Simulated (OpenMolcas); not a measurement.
# Excited-state calculation, with input and output: CuF (part 1 of 3)

CuF, computed with CASSCF/ANO-RCC-VDZP, DKH2 (OpenMolcas 26.06).

The geometry comes from this level: PBE0-D4/def2-TZVP.

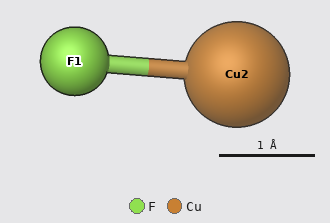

Figure 1. The structure (ball-and-stick view, seen at a tilt; atoms are numbered from 1 in the order of the input). Sticks mark near contacts.

Summary:

- outcome: converged
- total energy: −1752.662922 hartree
- CASSCF energy: −1752.662922 hartree
- basis functions: 48
- hardware: 1 thread of AMD EPYC (Zen 3), 128 GiB of memory available, shared host
- wall time: 16 s
- peak memory: 0.41 GiB

Remarks:

Further notes kept with the run: an active orbital turned away from the chosen space.

Input file:
```
&GATEWAY
  COORD
  2
  angstrom
  F        0.751010      -0.268940       0.377080
  Cu      -0.751010       0.268940      -0.377080
  BASIS=ANO-RCC-MB
  GROUP=NoSym

&SEWARD

&RASSCF
  FILEORB=$CurrDir/step1.LocOrb
  ALTER=1
  1 20 23
  SPIN=1
  NACTEL=2 0 0
  INACTIVE=18
  RAS2=2
  CIROOT=3 3 1
  ORBLISTING=Nothing
>>> COPY $Project.RunFile RUNFIL1
>>> COPY $Project.RasOrb INPORB

&GATEWAY
  COORD
  2
  angstrom
  F        0.751010      -0.268940       0.377080
  Cu      -0.751010       0.268940      -0.377080
  BASIS=ANO-RCC-VDZP
  GROUP=NoSym

&SEWARD
>>> COPY $Project.RunFile RUNFIL2

&EXPBAS

&RASSCF
  FILEORB=$Project.ExpOrb
  SPIN=1
  NACTEL=2 0 0
  INACTIVE=18
  RAS2=2
  CIROOT=3 3 1
  ORBLISTING=Few
  ORBAPPEAR=Compact
```

Command:
```bash
export MOLCAS_MEM=1860
pymolcas step2.input > step2.log
```

Log:
```
--- Start Module: gateway ---

                                              &GATEWAY

                       available to each process: 1.9 GB of memory, 1 thread

++    Symmetry information:
      ---------------------

                    Character Table for C1

                             E
                    a        1  x, y, xy, Rz, z, xz, Ry, yz, Rx, I
--

++    Basis set information:
      ----------------------

      Basis set label: F.ANO-RCC...2S1P.

      Electronic valence basis set:
      ------------------
      Associated Effective Charge   9.000000 au
      Associated Actual Charge      9.000000 au
      Nuclear Model: Point charge

      Shell  nPrim  nBasis  Cartesian Spherical Contaminant
         s      14       2        X
         p       9       1        X

      Basis set label: CU.ANO-RCC...4S3P1D.

      Electronic valence basis set:
      ------------------
      Associated Effective Charge  29.000000 au
      Associated Actual Charge     29.000000 au
      Nuclear Model: Point charge

      Shell  nPrim  nBasis  Cartesian Spherical Contaminant
         s      21       4        X
         p      15       3        X
         d      10       1                 X
--

++    Molecular structure info:
      -------------------------

                    ************************************************
                    **** Cartesian Coordinates / bohr, angstrom ****
                    ************************************************

     Center  Label                x              y              z                     x              y              z
        1      F1               1.419203      -0.508223       0.712578              0.751010      -0.268940       0.377080
        2      CU2             -1.419203       0.508223      -0.712578             -0.751010       0.268940      -0.377080
--

            Nuclear Potential Energy             78.26594492 au

--- Stop Module: gateway /rc=_RC_ALL_IS_WELL_ ---

--- Start Module: seward ---

                                              &SEWARD

                       available to each process: 1.9 GB of memory, 1 thread

               SEWARD will generate:
                  Multipole Moment integrals up to order  2
                  Kinetic Energy integrals
                  Nuclear Attraction integrals (point charge)
                  One-Electron Hamiltonian integrals
                  Velocity integrals
                  Relativistic Douglas-Kroll-Hess integrals:
                    - Parametrization         : EXP
                    - DKH order of Hamiltonian: 2
                    - DKH order of Properties : 0
                         - multipole moment operators
                         - electric potential operators
                         - contact operators
                  Orbital angular momentum around ( -0.7610   0.2725  -0.3821 )
                  Velocity quadrupole around ( -0.7610   0.2725  -0.3821 )
                  Atomic mean-field integrals
                  Two-Electron Repulsion integrals

                   Integrals are discarded if absolute value <: 1.00E-14
                   Integral cutoff threshold is set to       <: 1.00E-16

            Nuclear Potential Energy             78.26594492 au

      Basis set specifications :
      Symmetry species         a
      Basis functions           23

--- Stop Module: seward /rc=_RC_ALL_IS_WELL_ ---
--- Module seward spent 2 seconds ---

--- Start Module: rasscf ---

                                              &RASSCF

                       available to each process: 1.9 GB of memory, 1 thread

      Header of the ONEINT file:
      --------------------------

      OrdInt status: non-squared

      Cartesian coordinates in angstrom:
      -----------------------------------------------------
      No.  Label        X            Y            Z
      -----------------------------------------------------
       1   F1         0.75101000  -0.26894000   0.37708000
       2   CU2       -0.75101000   0.26894000  -0.37708000
      -----------------------------------------------------
      Nuclear repulsion energy =   78.26594492

++    Wave function specifications:
      -----------------------------

      Number of closed shell electrons          36
      Number of electrons in active shells       2
      Max number of holes in RAS1 space          0
      Max nr of electrons in RAS3 space          0
      Number of inactive orbitals               18
      Number of active orbitals                  2
      Number of secondary orbitals               3
      Spin quantum number                      0.0
      State symmetry                             1
--

++    Orbital specifications:
      -----------------------

      Symmetry species                           1
                                                 a
      Frozen orbitals                            0
      Inactive orbitals                         18
      Active orbitals                            2
      RAS1 orbitals                              0
      RAS2 orbitals                              2
      RAS3 orbitals                              0
      Secondary orbitals                         3
      Deleted orbitals                           0
      Number of basis functions                 23
--

++    CI expansion specifications:
      ----------------------------

      Number of CSFs                             3
      Number of spin combinations                3
      Number of determinants                     4
      Number of root(s) required                 3
      Root chosen for geometry opt.              3
      CI roots used                              1     2     3
      weights                                0.333 0.333 0.333
      highest root included in the CI            3
      max. size of the explicit Hamiltonian      3
--

++    Optimization specifications:
      ----------------------------

      RASSCF algorithm: Conventional
      Maximum number of macro iterations       200
      Maximum number of SX iterations          100
      Threshold for RASSCF energy            1.000E-08
      Threshold for max MO rotation          1.000E-01
      Threshold for max BLB element          1.000E-04
      Level shift parameter                  5.000E-01
      Make Quasi-Newton update
--

      The MO-coefficients are taken from the file:
      step1.LocOrb
      Title:Localised orbitals

      Total molecular charge    0.00

      Molecular orbitals exchanged:
        In symmetry  1 :  20  23

      ************************************************************************************************************************
      *                                            Wave function control section                                             *
      ************************************************************************************************************************

                                         RASSCF iterations: Energy and convergence statistics
                                         ----------------------------------------------------

          iter iter root      energy       change     param      element    value   shift minimum  type update hh:mm:ss
 Nr of preliminary CI iterations:   1
      Total energies have been shifted. Add                -1000.00 au
        1   1   14    0  -751.86557019    0.00E+00   2.43E-01*  11  19 1 -4.13E-01*  0.35   0.00    SX    NO    0:00:00
        2   1   14    0  -752.11626048   -2.51E-01*  1.65E-01*  11  19 1 -2.55E-01*  0.21   0.00    SX    NO    0:00:00
        3   1   14    0  -752.25874172   -1.42E-01*  2.01E-01*  20  23 1 -1.16E-01*  0.15   0.00    SX    NO    0:00:00
        4   1   15    0  -752.35588406   -9.71E-02* -1.89E-01*  14  19 1  1.07E-01*  0.10   0.00    SX    NO    0:00:00
        5   1   14    0  -752.41714489   -6.13E-02* -1.31E-01*  20  23 1 -7.52E-02*  0.13   2.05    LS   YES    0:00:00
        6   1   13    0  -752.44030015   -2.32E-02*  1.16E-01*  20  23 1 -6.31E-02*  0.18   1.74    QN   YES    0:00:00
        7   1   11    0  -752.45616782   -1.59E-02*  4.80E-02   20  23 1 -2.31E-02*  0.18   1.47    LS   YES    0:00:00
        8   1   12    0  -752.45800731   -1.84E-03* -1.43E-02   11  19 1  1.78E-02*  0.18   1.15    QN   YES    0:00:00
        9   1   12    0  -752.45857724   -5.70E-04* -6.20E-03   11  19 1  6.34E-03*  0.18   1.44    LS   YES    0:00:00
       10   1   11    0  -752.45863646   -5.92E-05* -4.49E-03   14  19 1 -2.39E-03*  0.18   1.02    QN   YES    0:00:00
       11   1   10    0  -752.45865337   -1.69E-05* -6.01E-04   14  23 1 -4.47E-04*  0.18   1.15    QN   YES    0:00:00
       12   1    8    0  -752.45865409   -7.25E-07*  9.64E-05   13  22 1  1.36E-04*  0.18   1.24    QN   YES    0:00:00
       13   1    7    0  -752.45865418   -8.71E-08*  5.11E-05   17  22 1 -3.52E-05   0.18   1.27    QN   YES    0:00:00
       14   1    7    0  -752.45865419   -9.28E-09   1.70E-05   14  23 1  1.48E-05   0.18   1.15    QN   YES    0:00:00
      Convergence after 14 iterations
       15   1    7    0  -752.45865419   -4.44E-10   1.70E-05   14  23 1  3.83E-06   0.18   1.15    QN   YES    0:00:00

      ************************************************************************************************************************
                                                      Wave function printout:
                       occupation of active orbitals, and spin coupling of open shells (u,d: Spin up or down)
      ************************************************************************************************************************

      Note: transformation to natural orbitals
      has been made, which may change the order of the CSFs.

      printout of CI-coefficients larger than  0.05 for root  1
      energy=   -1752.638406
      conf/sym  11     Coeff  Weight
             1  20   0.35174 0.12372
             2  ud   0.78135 0.61051
             3  02   0.51553 0.26578

      printout of CI-coefficients larger than  0.05 for root  2
      energy=   -1752.525431
      conf/sym  11     Coeff  Weight
             1  20   0.87770 0.77035
             2  ud  -0.08379 0.00702
             3  02  -0.47183 0.22263

      printout of CI-coefficients larger than  0.05 for root  3
      energy=   -1752.212126
      conf/sym  11     Coeff  Weight
             1  20   0.32547 0.10593
             2  ud  -0.61844 0.38247
             3  02   0.71526 0.51160

      Natural orbitals and occupation numbers for root  1
      sym 1:   0.031199   1.968801

      Natural orbitals and occupation numbers for root  2
      sym 1:   1.549833   0.450167

      Natural orbitals and occupation numbers for root  3
      sym 1:   0.003460   1.996540

      ************************************************************************************************************************
      *                                                    Final results                                                     *
      ************************************************************************************************************************

++    Final optimization conditions:
      ------------------------------

      Average CI energy                           -1752.45865419
      RASSCF energy for state  3                  -1752.21212590
      Super-CI energy                                -0.00000000
      RASSCF energy change                           -0.00000000
      Max change in MO coefficients               1.558E-05
      Max non-diagonal density matrix element     1.695E-05
      Maximum BLB matrix element                  3.825E-06
      (orbital pair  14,  23 in symmetry   1)
      Norm of electronic gradient            2.064E-01
--

      Final state energy(ies):
      ------------------------

::    RASSCF root number  1 Total energy:  -1752.63840588
::    RASSCF root number  2 Total energy:  -1752.52543078
::    RASSCF root number  3 Total energy:  -1752.21212590
      Von Neumann Entropy (Root   1) =  0.11596

      Mulliken population analysis for root number:  1
      -----------------------------------------------

++    Molecular charges:
      ------------------

      Mulliken charges per centre
      ---------------------------

                F1      CU2
      Total    9.5912 28.4088

      N-E     -0.5912  0.5912

      Total electronic charge=   38.000000

      Total            charge=   -0.000000
--

      Expectation values of various properties for root number:  1
      -----------------------------------------------------------

++    Molecular properties:
      ---------------------

      Charge (e):
                      =   -0.0000
      Dipole Moment (debye):
      Origin of the operator (angstrom)=   -0.4027    0.1442   -0.2022
                   X= -4.8398E+00               Y=  1.7331E+00               Z= -2.4300E+00           Total=  5.6861E+00
      Quadrupole Moment (debye*angstrom):
      Origin of the operator (angstrom)=   -0.4027    0.1442   -0.2022
                  XX= -1.8390E+01              XY=  5.2267E-01              XZ= -7.3284E-01              YY= -1.7118E+01
                  YZ=  2.6243E-01              ZZ= -1.7298E+01
      In traceless form (debye*angstrom)
                  XX= -1.1820E+00              XY=  7.8401E-01              XZ= -1.0993E+00              YY=  7.2659E-01
                  YZ=  3.9365E-01              ZZ=  4.5541E-01
--

      LoProp population analysis for root number:  1
      -----------------------------------------------

++    LoProp analysis:
      ----------------

++    Static properties:
      ------------------

      LoProp Charges per center

                   F1       CU2
      Nuclear      9.0000  29.0000
      Electronic  -9.6451 -28.3549

      Total       -0.6451   0.6451
--

      Natural Bond Order analysis for root number:  1

++    Natural Bond Order analysis
      ---------------------------
      Based on LoProp computed density
      -------------------------------------------------------------------------------------
      Atom A       Atom B       Bond Order
      -------------------------------------------------------------------------------------
      NBO located      1.000 non-bonded electrons on atom F1
      NBO located      1.012 non-bonded electrons on atom F1
      NBO located      1.006 non-bonded electrons on atom CU2
      NBO located      1.004 non-bonded electrons on atom CU2
      NBO located      0.996 non-bonded electrons on atom CU2
      NBO located      0.998 non-bonded electrons on atom CU2
      NBO located      0.999 non-bonded electrons on atom CU2
      NBO located      1.000 non-bonded electrons on atom CU2
      NBO located      1.000 non-bonded electrons on atom CU2
      NBO located      1.000 non-bonded electrons on atom CU2
      NBO located      1.000 non-bonded electrons on atom CU2
      NBO located      1.000 non-bonded electrons on atom CU2
      NBO located      1.000 non-bonded electrons on atom CU2
      The remaining    6.122 electrons are to be considered as diffuse
--

--

      Von Neumann Entropy (Root   2) =  0.76934
```
